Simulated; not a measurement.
In doubt: masses and optical values from hybrid runs of this build are listed as unsure (in some of the runs), which bears on the screening that GW takes from such a start.

System: WS2 (2H monolayer).

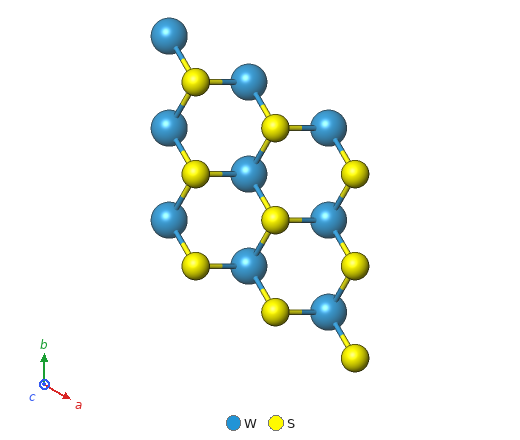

The structure (tungsten blue, sulfur yellow). 3×3×1 cells are drawn.

The cell holds 3 atoms: 1 W and 2 S. Its edges and angles: a = 3.188 Å, b = 3.188 Å, c = 29.500 Å, α = 90.0°, β = 90.0°, γ = 120.0°. Vacuum lies along c.

```xyz
3
Lattice="3.1877 0.0000 0.0000 -1.5938 2.7606 0.0000 0.0000 0.0000 29.5000" Properties=species:S:1:pos:R:3
W     0.0000    1.8404   14.7500
S     1.5938    0.9202   16.3215
S     1.5938    0.9202   13.1785
```

The structure was relaxed with PBE. The runs that relaxed it are not among those shown. Spin-orbit coupling is left out unless a run names it. PAW set soft_2, made with PBE.

Gaps computed with an electronic-structure code without a self-energy: HSE06 2.29 eV, r2SCAN 1.93 eV and PBE0 2.93 eV.

**Question.** Estimate the G0W0@HSE06 gap with 12×12×1 mesh, 196 empty bands, screening to 48 eV, default PAW files.

About 2.86 eV: on its mesh the run moves the gap from 2.29 eV by +0.57 eV. Among the scalar-relativistic levels given, PBE0 is nearest (+0.07 eV). Bands and cutoff are finite, so the gap is not at the basis limit. The miss can reach some tenths of an eV and take either sign; the mesh is an error of its own. The many-body steps are scalar-relativistic: spin-orbit coupling is not in them.

Measured cost of this study's runs, whether or not they are used above (WS2, 3 atoms), all on 1 × NVIDIA H100 80GB HBM3 (shared by up to 3 runs) with 3 threads of AMD EPYC 7R13 (Zen 3), shared host:

| run | level | k-mesh | cutoff | empty bands | screening cutoff | frequencies | wall time |
| --- | --- | --- | --- | --- | --- | --- | --- |
| SCF and bands | HSE06 | 9×9×1 | 420 eV | – | – | – | 14 s |
| SCF and bands | r2SCAN | 9×9×1 | 500 eV | – | – | – | 5.3 s |
| G0W0 | HSE06 | 12×12×1 | 420 eV | 196 | 48 eV | contour deformation | 70 s |
| SCF and bands | PBE0 | 9×9×1 | 420 eV | – | – | – | 14 s |

[Paths, hosts, dates, memory and timing lines, banners, echoed tables and standing remarks are left out of the program output.]

[Logs are printed without paths, hosts, clocks, repeated set-up lines and the standing remarks that a program may print on its own settings, such as how far it seeks lower states.]

[Runs of the session that timed out or met a known fault of the program may be left out.]

[Cells called generated may have been cut or substituted from an entry of the Crystallography Open Database or the Materials Project.]

[Hosts, paths, dates, database ids (printed as entryN), source tags and the programs' standing remarks are cut or masked in the printed files.]
